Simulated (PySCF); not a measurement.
**C2H6Cl3GaS (Ga(SMe2)Cl3): density, localisation and related maps**

```yaml
atoms:
  - { symbol: Ga, position_ang: [0.4883, 0.6640, -1.7567] }
  - { symbol: S, position_ang: [0.4161, 0.6340, 0.6644] }
  - { symbol: C, position_ang: [0.9682, -1.0602, 0.9521] }
  - { symbol: C, position_ang: [-1.3707, 0.4983, 0.8824] }
  - { symbol: H, position_ang: [0.4211, -1.7465, 0.2909] }
  - { symbol: H, position_ang: [0.8288, -1.3143, 2.0108] }
  - { symbol: H, position_ang: [2.0369, -1.0787, 0.6987] }
  - { symbol: H, position_ang: [-1.7662, -0.2904, 0.2270] }
  - { symbol: H, position_ang: [-1.5967, 0.3004, 1.9381] }
  - { symbol: H, position_ang: [-1.7879, 1.4692, 0.5827] }
  - { symbol: Cl, position_ang: [2.6061, 0.5114, -2.1273] }
  - { symbol: Cl, position_ang: [-0.5661, 2.5020, -2.1547] }
  - { symbol: Cl, position_ang: [-0.6470, -1.1413, -2.1862] }
```

Geometry: PBE0-D3(BJ)/def2-SVP.

Level of theory: PySCF, CAM-B3LYP/def2-SVPD, SCF density, gas phase.

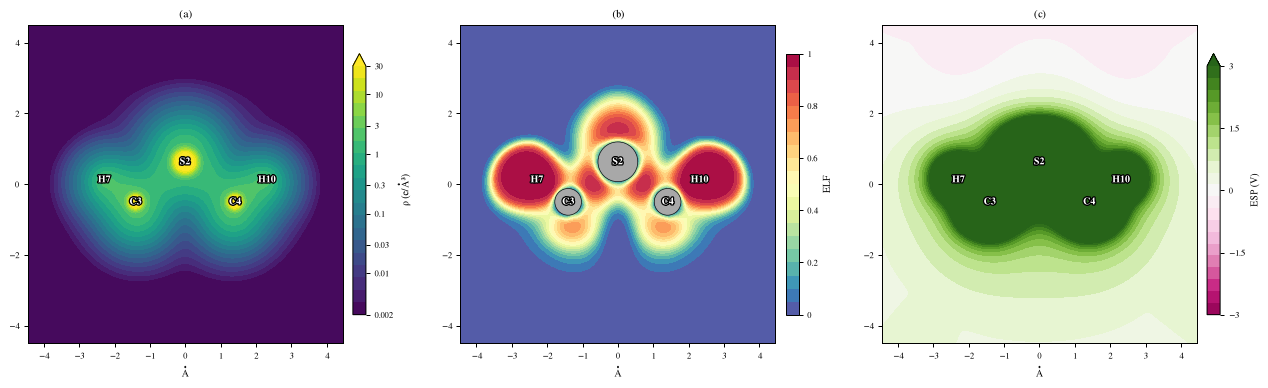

Figure 1. (a) electron density; (b) ELF; (c) electrostatic potential on the plane of atoms C3, S2 and C4. Grey discs cover the atomic cores in the ELF map.

Describe what can be read from this map.

The plane passes through S, C and H nuclei. C–S (1.80 Å): the density is about 1.3 e/Å³ at the midpoint; the ELF peaks at about 0.95 between the atoms; a shared electron pair. C–H (1.10 Å): the density is about 2 e/Å³ at the midpoint; the ELF climbs to about 1 towards the hydrogen, as it does in any bond to H (a covalent bond by its length). The ELF also peaks beside S2, away from the bonds: lone-pair regions. The potential has no marked negative region in this plane.

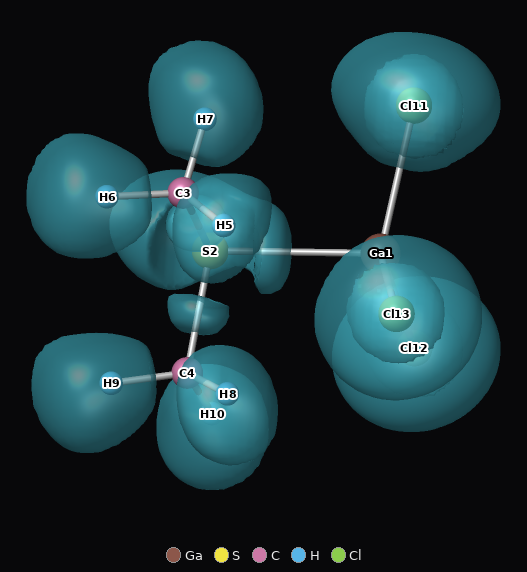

Figure 2. Isosurface of the ELF at 0.8 (cyan), seen at a tilt. Only the valence region is drawn (cores and ρ < 0.01 e/Å³ removed).

Describe the localisation domains.

The ELF exceeds this value in two regions between bonded C–S atoms (shared pairs), six regions around hydrogen nuclei, one region on S in which the atom's valence shell and bonds are merged and three regions wrapped around Cl (the valence shell of each). Along the contacts the grid gives the following. Ga–Cl (2.16 Å): the ELF peaks at about 0.85 in the valence shell of Cl, 0.8 Å from its nucleus, and is about 0.55 at the midpoint.

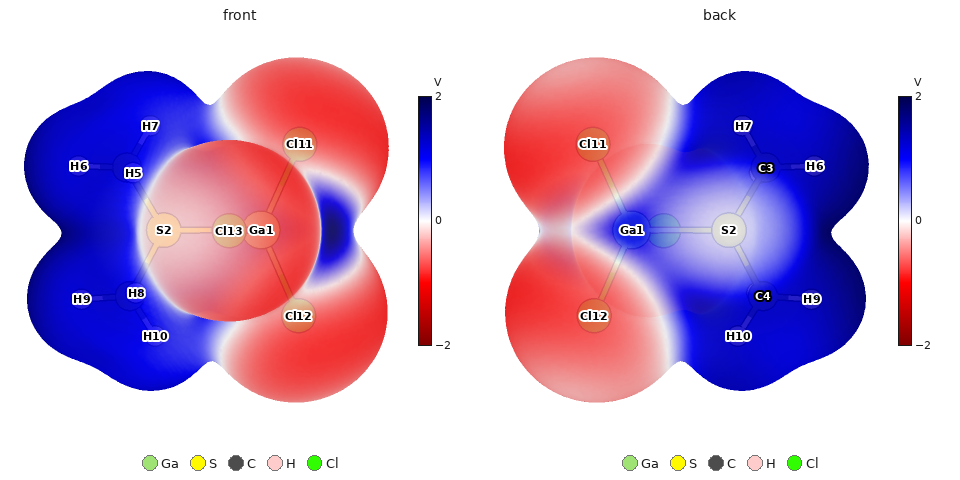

Figure 3. The electrostatic potential painted on the density surface at 0.002 e/bohr³, seen from the front and from behind; the colour scale runs from red (negative) to blue (positive).

Which sites attract a positive test charge, and which a negative one?

A positive charge is drawn to the negative regions and a negative charge to the positive ones. The most negative region (about −0.9 V) lies over Cl11 and Cl12, the most positive (about +1.8 V) over the C, Ga, H and S atoms.

The TDDFT CAM-B3LYP/def2-SVPD run behind this (13 atoms in its input) took 4.2 min (wall time) on one thread of Intel Xeon at 2.5 GHz, with a peak memory of 1.3 GiB. The host was shared with other jobs.
